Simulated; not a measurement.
# CH7BSi2 (SMILES B1[SiH2]C[SiH2]1): what the fields show

```xyz
11

B    -0.3997    0.9342   -1.2269
Si   -0.0035    1.1312    0.7523
C     0.6902   -0.6385    0.7621
Si   -0.2668   -1.0499   -0.8278
H    -0.5299    1.6382   -2.1771
H    -1.3100    1.1674    1.4765
H     0.8692    2.2030    1.3130
H     0.5299   -1.2578    1.6439
H     1.7635   -0.6119    0.5462
H     0.3588   -2.0341   -1.7578
H    -1.6361   -1.5389   -0.4839
```

Geometry: PBE0-D4/def2-TZVP.

All numbers below come from RKS PBE0-D4/def2-TZVPP.

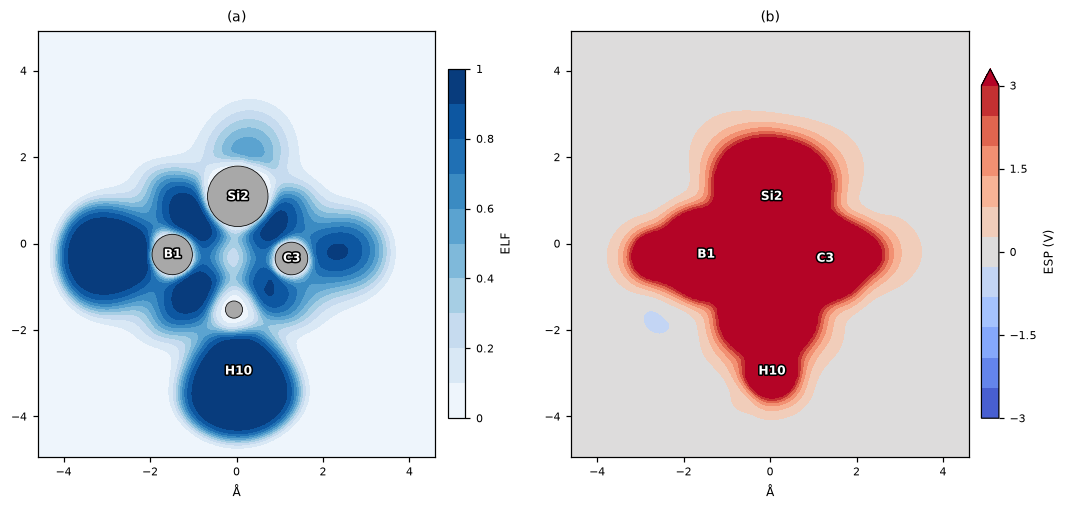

Figure 1. (a) electron localisation function; (b) molecular electrostatic potential on the plane of atoms B1, Si2 and C3. Grey discs cover the atomic cores in the ELF map.

Q: What does the map show?

A: The section cuts through B, Si, C and H sites. C–Si (1.90 Å): the ELF peaks at about 0.95 between the atoms (localised, covalent bonding). Si–B (2.03 Å): the ELF peaks at about 1 between the atoms (a covalent bond). In this plane, outside the dense part of the molecule, the potential is most negative (−0.3 V) near H5, which lies off the plane.

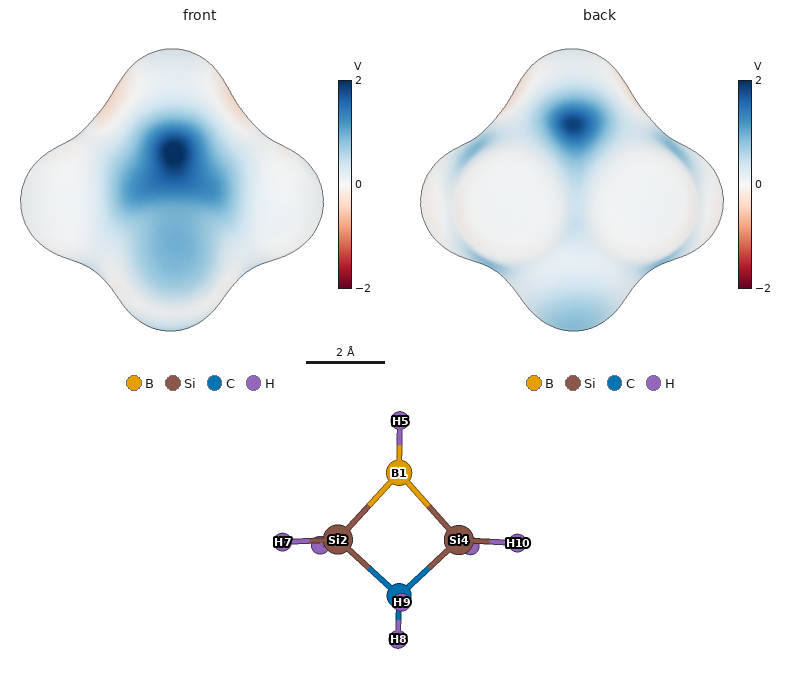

Figure 2. The molecular electrostatic potential painted on the density surface at 0.002 e/bohr³, seen from the front and from behind; the colour scale runs from red (negative) to blue (positive). The bare structure is drawn below in the same view.

Q: Describe the electrostatic potential map.

A: The most negative region (about −0.3 V) lies over H5, the most positive (about +1.9 V) over B1.

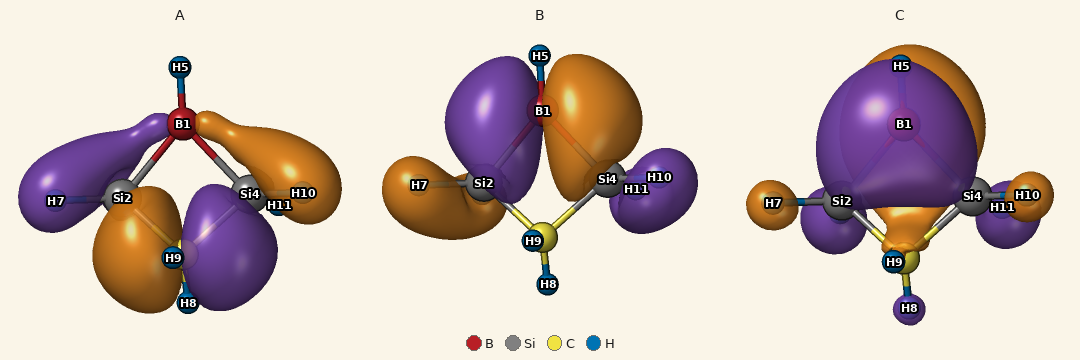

Figure 3. Three frontier orbitals at ±0.08 Å⁻³ᐟ² (orange and purple are the two phases), in no order.

Q: Order the three orbitals by energy and name them.

A: A is the HOMO−1 (−8.25 eV). Its weight (Hirshfeld) is mainly on C3 (about 40 %), Si2 (about 20 %) and Si4 (about 20 %). B is the HOMO (−7.10 eV). By Hirshfeld shares it lies mainly on B1 (about 35 %), Si2 (about 20 %) and Si4 (about 20 %). C is the LUMO (−2.81 eV). It lies mainly on B1 (about 55 %), Si2 (about 15 %) and Si4 (about 15 %).

Q: What is the HOMO–LUMO gap?

A: 4.29 eV between the orbital energies.

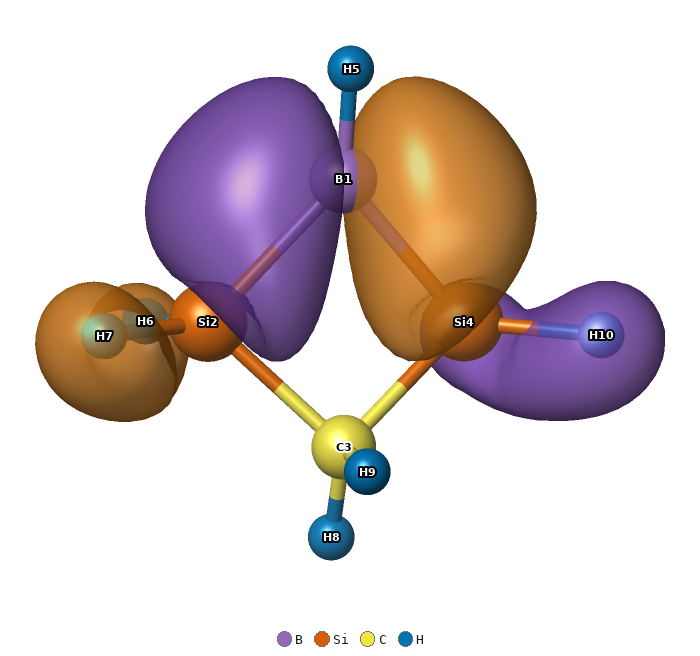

Figure 4. One frontier orbital at ±0.1 Å⁻³ᐟ² (orange and purple are the two phases), seen at a tilt.

Q: Which orbital is it: HOMO or LUMO?

A: The HOMO, at −7.10 eV. Its weight (Hirshfeld) is mainly on B1 (about 35 %), Si2 (about 20 %) and Si4 (about 20 %).

The PBE0-D4/def2-TZVPP single point behind this (11 atoms in its input) took 4.5 s on 2 threads of Arm Neoverse V2. Command: `dft run in.yaml --threads 2 --pin off --events-out ev --progress --plain --max-ram 4352MiB`. The host was shared with other jobs. The program was a development build.
